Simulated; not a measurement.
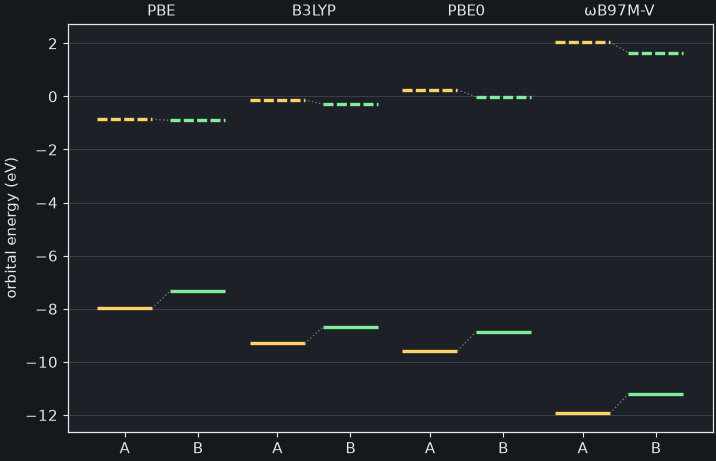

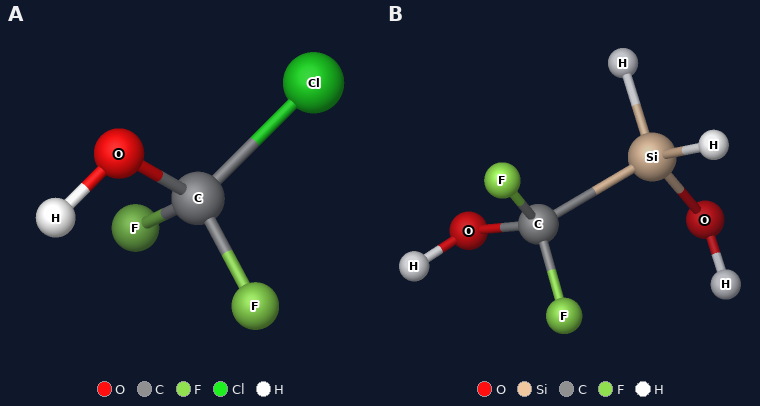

One change: A, CHClF₂O (SMILES OC(F)(F)Cl), becomes B, CH₄F₂O₂Si (SMILES O[SiH2]C(O)(F)F). Cl on C is replaced by SiH₃O (bound through Si). HOMO (solid) and LUMO (dashed) computed in def2-TZVPP at PBE0-D4/def2-TZVP geometries, both minima by their frequencies, gas phase. Empty levels above zero depend strongly on the basis.

What does the change do to HOMO and LUMO?

PBE: the HOMO rises by 0.67 eV, the LUMO falls by 0.04 eV, and the separation goes from 7.13 to 6.41 eV. B3LYP: the HOMO rises by 0.61 eV, the LUMO falls by 0.18 eV, and the separation goes from 9.18 to 8.39 eV. PBE0: the HOMO rises by 0.70 eV, the LUMO falls by 0.27 eV, and the separation goes from 9.84 to 8.87 eV. ωB97M-V: the HOMO rises by 0.73 eV, the LUMO falls by 0.39 eV, and the separation goes from 13.98 to 12.86 eV.

Do the functionals agree on the effect?

They agree on the direction for both levels; the HOMO shift lies between 0.61 and 0.73 eV and the LUMO shift between −0.39 and −0.04 eV, while the separations themselves differ by up to 6.9 eV between functionals.

Known limits of this run: one conformer of each flexible molecule.
